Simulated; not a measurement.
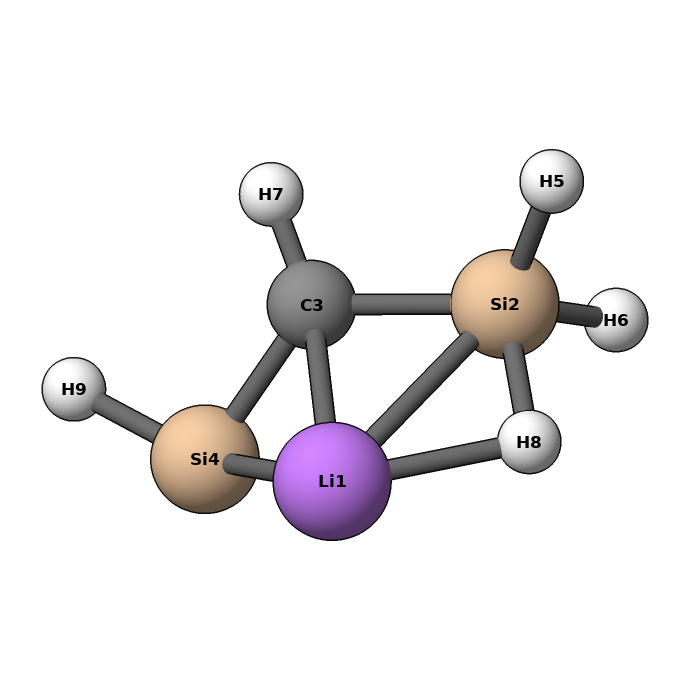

The questions are on Mulliken charges. The computed structure is the end point of a PBE-D4/def2-SVP optimisation. No frequency run is at hand to confirm it as a minimum. Level of theory: RKS PBE-D4/def2-SVP.

Give the Mulliken charges atom by atom.

| atom | value (e) |
| --- | --- |
| Li1 | 0.50 |
| Si2 | 0.28 |
| C3 | −0.54 |
| Si4 | −0.03 |
| H5 | −0.05 |
| H6 | −0.04 |
| H7 | 0.09 |
| H8 | −0.15 |
| H9 | −0.07 |

Mulliken values depend strongly on the basis set and can even reverse the polarity of a bond.

The run behind this (9 atoms in its input) took 51 s on 2 threads of Arm Neoverse V2. The host was shared, and the program was a development build.
